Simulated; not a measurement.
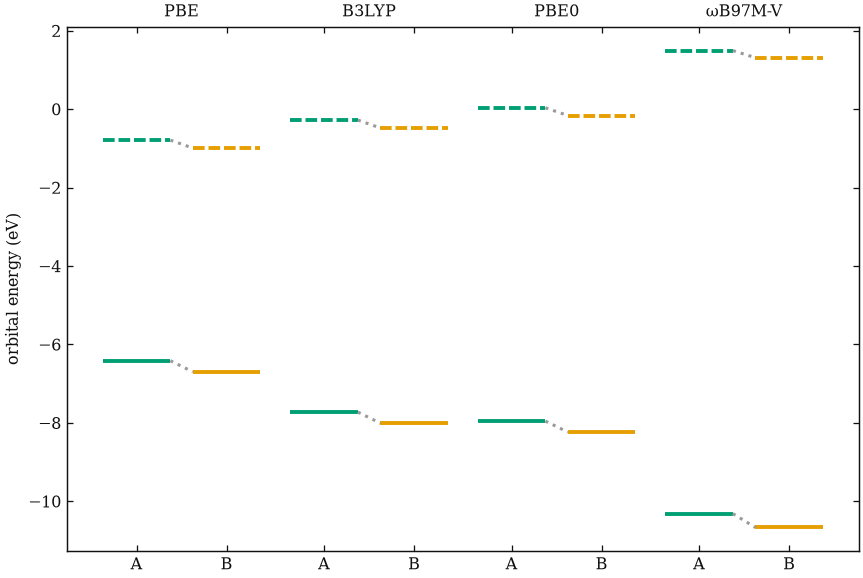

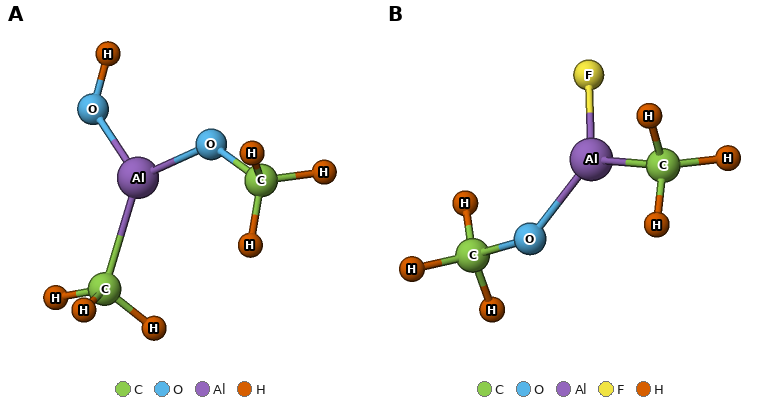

One change: A, C₂H₇AlO₂ (SMILES C[O][Al]([CH3])[OH]), becomes B, C₂H₆AlFO (SMILES C[O][Al]([CH3])[F]). OH on Al is replaced by F. HOMO (solid) and LUMO (dashed) computed in def2-TZVPP at PBE0-D4/def2-TZVP geometries, both minima by their frequencies, gas phase. Empty levels above zero depend strongly on the basis.

> What does the change do to HOMO and LUMO?

PBE: the HOMO falls by 0.28 eV, the LUMO falls by 0.20 eV, and the separation goes from 5.62 to 5.71 eV. B3LYP: the HOMO falls by 0.28 eV, the LUMO falls by 0.20 eV, and the separation goes from 7.45 to 7.53 eV. PBE0: the HOMO falls by 0.28 eV, the LUMO falls by 0.20 eV, and the separation goes from 7.99 to 8.07 eV. ωB97M-V: the HOMO falls by 0.35 eV, the LUMO falls by 0.18 eV, and the separation goes from 11.81 to 11.98 eV.

> Do the functionals agree on the effect?

They agree on the direction for both levels; the HOMO shift lies between −0.35 and −0.28 eV and the LUMO shift between −0.20 and −0.18 eV, while the separations themselves differ by up to 6.3 eV between functionals.

Known limits of this run: one conformer of each flexible molecule.
